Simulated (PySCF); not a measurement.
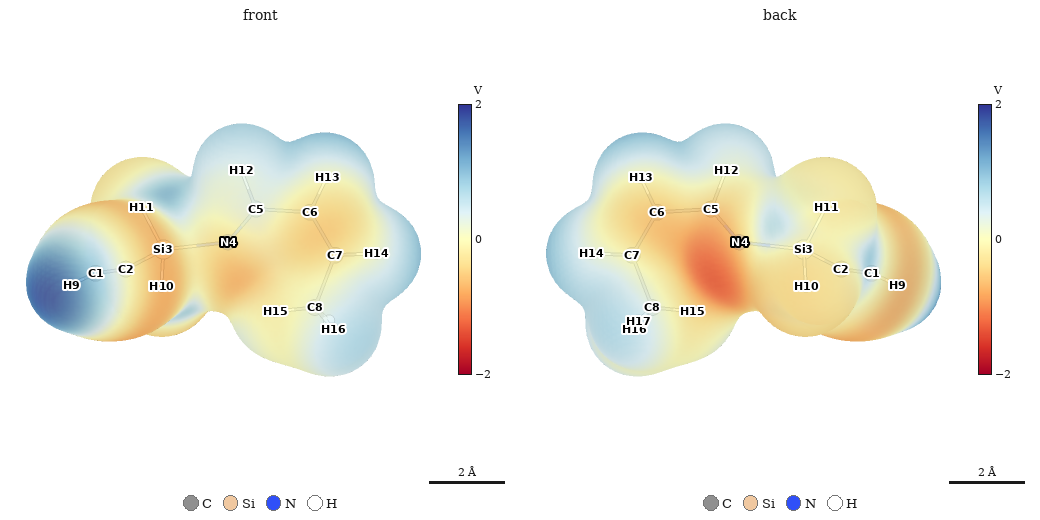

*C₆H₉NSi (SMILES C#C[SiH2]/N=C/C=C\C). The electrostatic potential painted on the density surface at 0.002 e/bohr³, seen from the front and from behind; the colour scale runs from red (negative) to blue (positive).*

Geometry: GFN2-xTB, MD frame at 250 fs, 200 K.

The calculation used PBE0/pcSseg-1, SCF density, gas phase, non-relativistic in PySCF 2.14.0.

| atom | x (Å) | y (Å) | z (Å) |
| --- | --- | --- | --- |
| C | 3.4477 | 1.8795 | 0.4147 |
| C | 2.7239 | 0.9885 | 0.0845 |
| Si | 1.8593 | -0.5744 | -0.1373 |
| N | 0.1166 | -0.5494 | 0.1523 |
| C | -0.6562 | -0.6040 | 1.1577 |
| C | -2.1018 | -0.6833 | 1.0616 |
| C | -2.7798 | -0.3500 | -0.0461 |
| C | -2.2750 | 0.3026 | -1.3020 |
| H | 4.0350 | 2.7864 | 0.5412 |
| H | 1.9914 | -1.1039 | -1.5502 |
| H | 2.5448 | -1.6148 | 0.5782 |
| H | -0.2538 | -0.8103 | 2.2253 |
| H | -2.5173 | -1.1728 | 1.8759 |
| H | -3.8743 | -0.5185 | -0.0436 |
| H | -1.2253 | 0.4777 | -1.3570 |
| H | -2.8457 | 1.2242 | -1.4280 |
| H | -2.5791 | -0.3778 | -2.0618 |

> Describe the electrostatic potential map.

The most negative region (about −1.3 V, or −30 kcal/mol for a unit charge) lies over N4, the most positive (about +1.7 V, or +39 kcal/mol for a unit charge) over H9. N4 is a likely acceptor of a hydrogen bond.

> How polar is the molecule by this calculation?

Its dipole moment is 1.59 D.

Cost: the PBE0/pcSseg-1 NMR shielding run behind this (17 atoms in its input) took 40 s of wall time on one thread of Intel Xeon Platinum 8375C, with a peak memory of 0.83 GiB. The host was shared with other jobs, which can slow a run.
